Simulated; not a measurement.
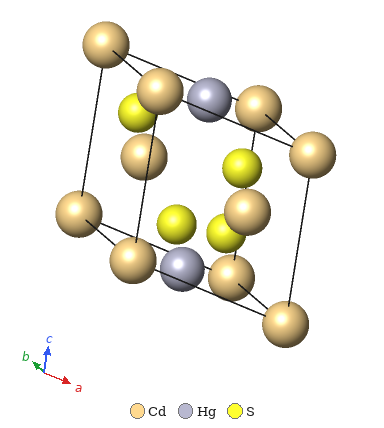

Crystal structure, spheres-only style, seen slightly off an axis. The outline marks the cell (the run's own, in a reduced setting).

```xyz
8
Lattice="5.9420 0.0000 0.0000 0.0000 5.9420 0.0000 -2.9710 -2.9710 5.9427" Properties=species:S:1:pos:R:3 pbc="T T T"
Cd    0.0000    0.0000    0.0000
Cd    2.9710    0.0000    2.9713
Cd    0.0000    2.9710    2.9713
Hg    2.9710    2.9710    0.0000
S     4.4687    4.4687    1.4969
S     1.4733    1.4733    1.4969
S     1.4977   -1.4977    4.4458
S    -1.4977    1.4977    4.4458
```

Theory: DFT PBE, scalar-relativistic, plane waves, PAW. Numerical settings: an energy cutoff of 420 eV, k-points about 0.25 Å⁻¹ apart, Gaussian smearing of 0.02 eV, no spin polarisation.

Predict the Bader charges.

Answer. Cd +0.86 e; Hg +0.53 e; S -0.78 e.

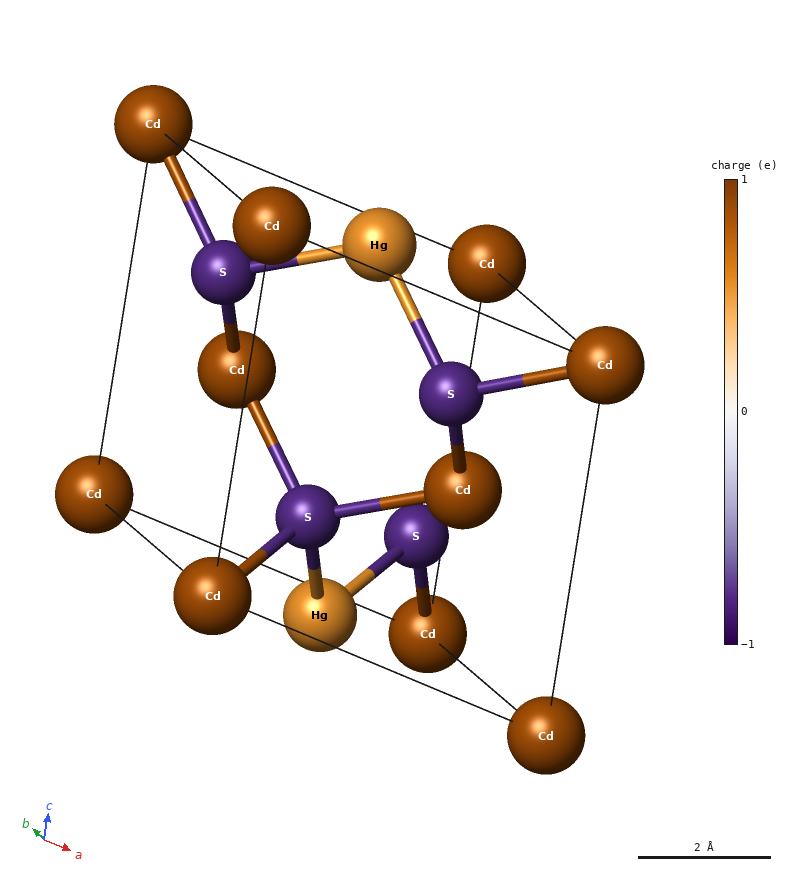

The atoms coloured by those charges.

Source of the structure: a structure type filled with these elements by a generator (whether the compound takes this form wasn't checked). Earlier steps of the study may have refined or changed the cell and positions. A calculation with the program used it as input.

The PBE single point behind this (8 atoms in its input) took 5.8 min of wall time on one thread of Arm Neoverse V2, with a peak memory of 1.2 GiB. Launch command: `dft run input.yaml --threads 1 --pin off --max-ram 2560MiB --backend cpu --events-out ev --progress --plain --runs-dir out`. The host was shared with other jobs. The program was a development build.
